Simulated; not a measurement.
# How the atoms of ZnGa₃N₃O vibrate

ZnGa₃N₃O in the trigonal space group P3m1. Drawn are three of the zone-centre modes. The arrows give direction and relative size of each atom's displacement. Modes computed with PBEsol by linear response (a plane-wave cutoff of 420 eV and 12 × 12 × 4 k-points), at the computed lattice constants.

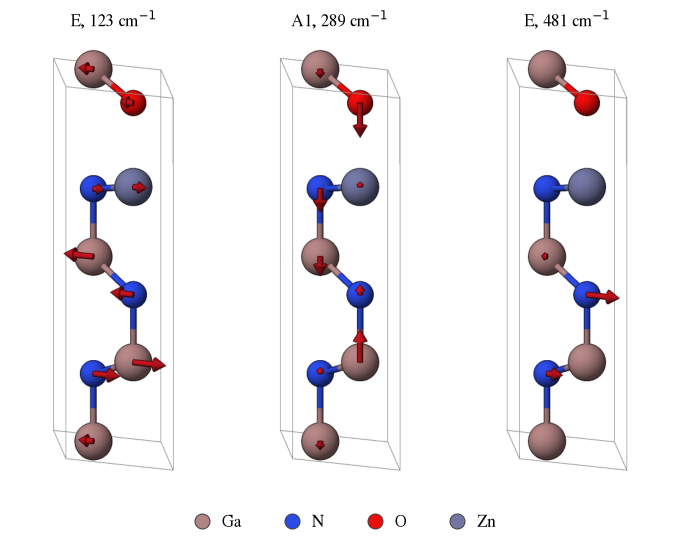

- The E mode at 123 cm⁻¹ is twofold, so the motion can also point elsewhere; in it Ga has 82 % of the kinetic energy.
- The A1 mode at 289 cm⁻¹: Ga has 78 % of the kinetic energy.
- The E mode at 481 cm⁻¹ is twofold, so the motion can also point elsewhere; in it N has 85 % of the kinetic energy.

This is a hypothetical crystal: its structure was drawn up for calculations, not measured.

Cost of the run (DFPT phonons, PBEsol, ZnGa3N3O, 8 atoms, k-mesh 12×12×4, cutoff 420 eV): 1.8 min of wall time on 8 threads of Intel Xeon 6975P-C (Granite Rapids), shared host.
